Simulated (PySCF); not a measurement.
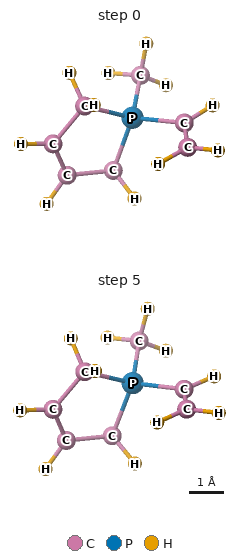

The structure of C$_{7}$H$_{12}$P (charge +1) before (top) and after (bottom) a relaxation, at one scale.

The picture is a ball-and-stick view, seen from a free direction.

The start comes from GFN2-xTB. Its atoms were then displaced at random by about 0.01 Å.

The calculation used PBE0-D3(BJ)/def2-SVP geometry optimisation, gas phase in PySCF. 

> Describe what moved and what it gained.

The energy falls by 0.229 eV in 5 geometry steps. The largest move after the best rigid fit is that of an H atom, 0.25 Å. Largest moves by element: H 0.25 Å, C 0.11 Å, P 0.01 Å. Near-neighbour distances that change, for instance: C–H 1.046 → 1.094 Å, C–H 1.062 → 1.100 Å, C–P 1.802 → 1.832 Å, C–P 1.812 → 1.789 Å. Bond angles that change, for instance: C–C–H 119.4° → 123.0°, H–C–H 112.7° → 109.3°, C–C–H 110.1° → 113.0°.

Cost: the PBE0-D3(BJ)/def2-SVP geometry optimisation behind this (20 atoms in its input) needed 1.8 min on one thread of Arm Neoverse V1, with a peak memory of 0.71 GiB. The host was shared with other jobs, which can slow a run.
